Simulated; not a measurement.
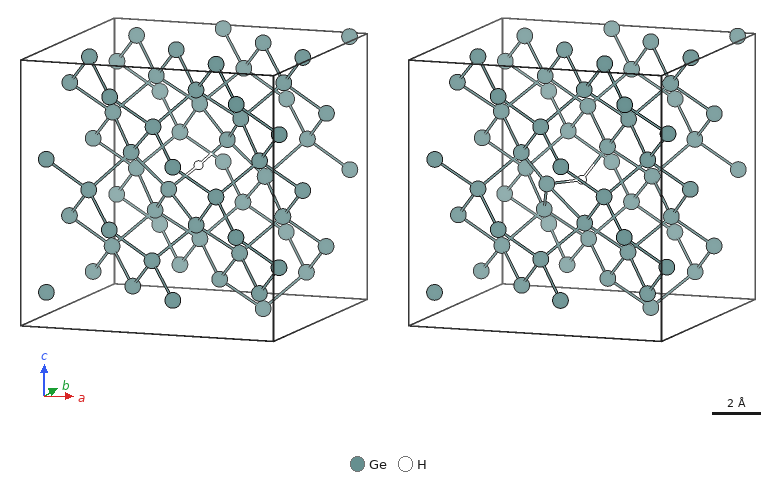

Two geometries of a defect cell of composition Ge64H (cell charge +1), drawn at one scale. One is the start of a relaxation, the other its converged end. The picture is a ball-and-stick view of the cell of the calculation (origin shifted), seen slightly off an axis.

These are results of DFT, PBEsol, PAW, plane waves, not measurements. (plane-wave cutoff 420 eV; k-point mesh 1 × 1 × 1; mesh shifted by (0.25, 0.25, 0.25); no spin polarisation; atoms relaxed in a fixed cell; force threshold 0.03 eV/Å; at most 80 steps)

Q: Which geometry has the lower energy?

A: The left one is the relaxed one. After 6 geometry steps the energy has fallen by 3.952 eV per cell of the calculation. Largest force component: 12 eV/Å at the start, 0.025 eV/Å at the end. The largest move is that of the H atom, 0.64 Å roughly along [1 1 3]. Largest moves by element: H 0.64 Å, Ge 0.51 Å. The cell doesn't change. Some distances before and after: Ge–Ge 1.852 → 2.434 Å, Ge–Ge 2.630 → 2.434 Å, Ge–Ge 2.569 → 2.434 Å, Ge–H 1.782 → 1.668 Å. Among the angles between lasting bonds that change: Ge–H–Ge 134.4° → 177.2°, Ge–Ge–H 72.5° → 99.8°, Ge–Ge–H 127.2° → 101.7°.

Limits of the set-up: the cell is charged, on a uniform background, and energies carry no finite-size correction.

The PBEsol relaxation behind this (65 atoms in its input) took 22 s of wall time on one NVIDIA H100 GPU, with 4 threads of AMD EPYC 7R13. The command was `dft run in.yaml --threads 4 --pin off --max-ram 61750MiB --runs-dir r --events-out ev --progress --plain --backend cuda --devices 0, --max-vram 37GiB`. The host was shared with other jobs. The program was a development build.
